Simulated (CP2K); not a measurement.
WS

```
CELL_PARAMETERS angstrom
-3.00789 0.00000 0.00000
0.00000 3.00789 3.00789
0.00000 3.00789 -3.00789
ATOMIC_POSITIONS crystal
W 0.50000 0.00000 0.50430
W 0.50000 0.50000 0.00430
S 0.00199 0.00054 0.99167
S 0.00199 0.50054 0.49167
```

Space group Cm (the symbol depends on the tolerance); a generated structure, not necessarily the stable one; changed on purpose from its base cell (atoms moved at random by about 0.05 A).

Method: CP2K 2026.2, Kohn-Sham DFT of a periodic cell, PBE, GTH-PBE with UZH-TZVP basis.

In a pseudopotential calculation such maps are meaningful between the atoms, not at the nuclei.

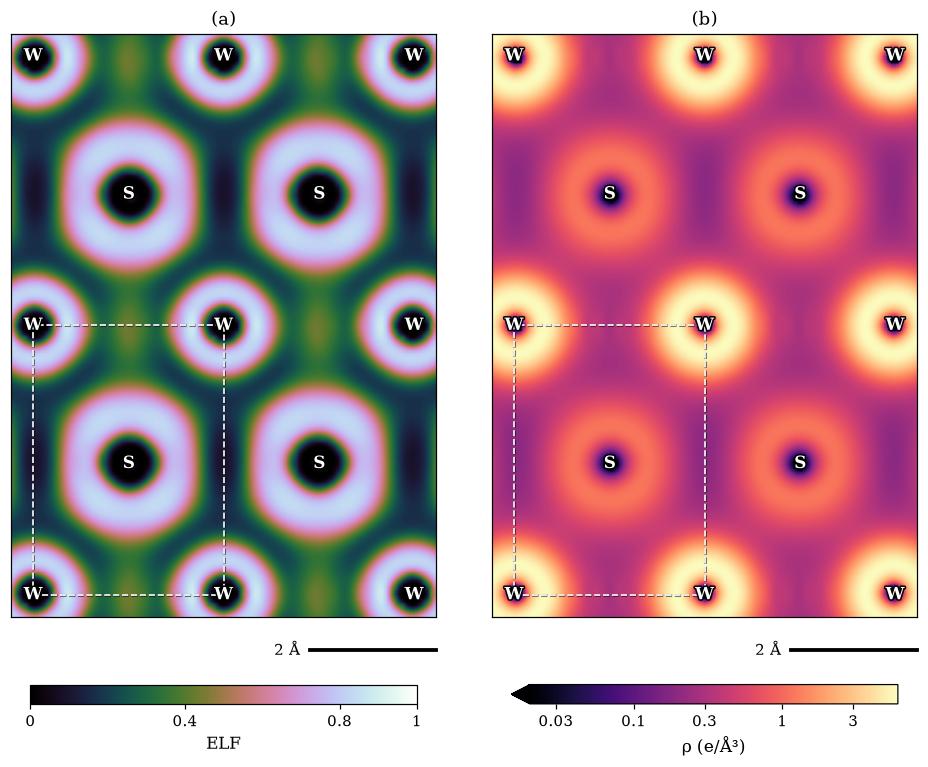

Figure 1. (a) electron localisation function; (b) valence pseudo-density on the (010) plane of the standardised cell.

### What do the fields say about this system?

The section cuts through W and S sites. W–S (2.56 Å): ρ at the midpoint is about 0.46 e/Å³; the ELF peaks at about 0.85 in the valence shell of S, 0.8 Å from its nucleus, and is about 0.35 at the midpoint. W–S (2.65 Å): ρ at the midpoint is about 0.39 e/Å³; the ELF peaks at about 0.85 in the valence shell of S, 0.8 Å from its nucleus, and is about 0.35 at the midpoint. Between the atoms the lowest density in this plane is 0.19 e/Å³. The features right at W lie inside the core regions, where the map follows smoothed inner orbitals and isn't to be read closely.

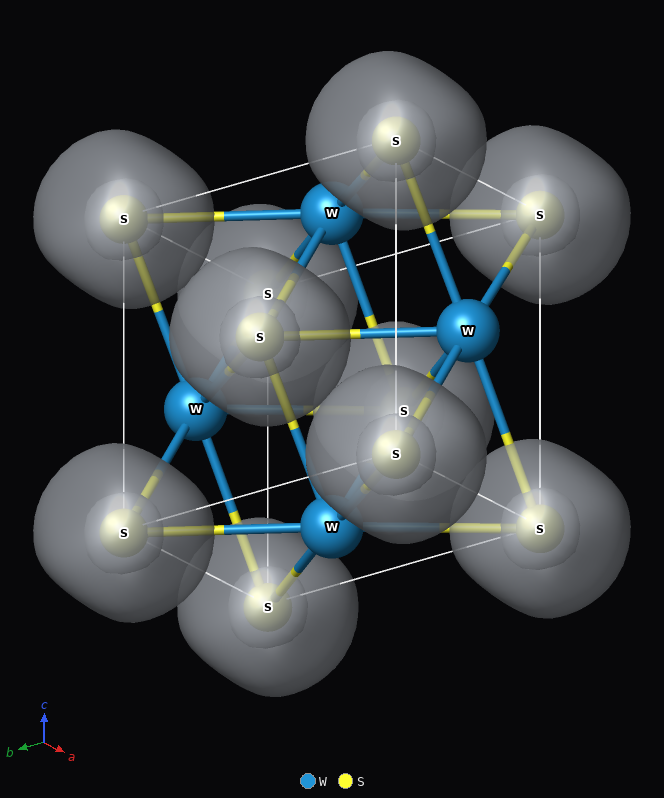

Figure 2. Isosurface of the ELF at 0.6 (grey), seen at an oblique angle. Only the valence region is drawn (cores and ρ < 0.01 e/Å³ removed). Sticks mark near contacts.

### What do the ELF domains correspond to?

The surface consists of two regions wrapped around S (the valence shell of each), counted in one cell of 4 atoms. Regions shared between cells count once. Profiles from the grid: W–S (2.60 Å): the ELF peaks at about 0.85 in the valence shell of S, 0.8 Å from its nucleus, and is about 0.35 at the midpoint.

Run time: the PBE single point behind this (2 atoms in its input) took 74 s of wall time on one thread of Arm Neoverse V2. Command: `OMP_NUM_THREADS=1 cp2k.psmp -i ws_scf.inp -o ws_scf.out`. The host was shared with other jobs.
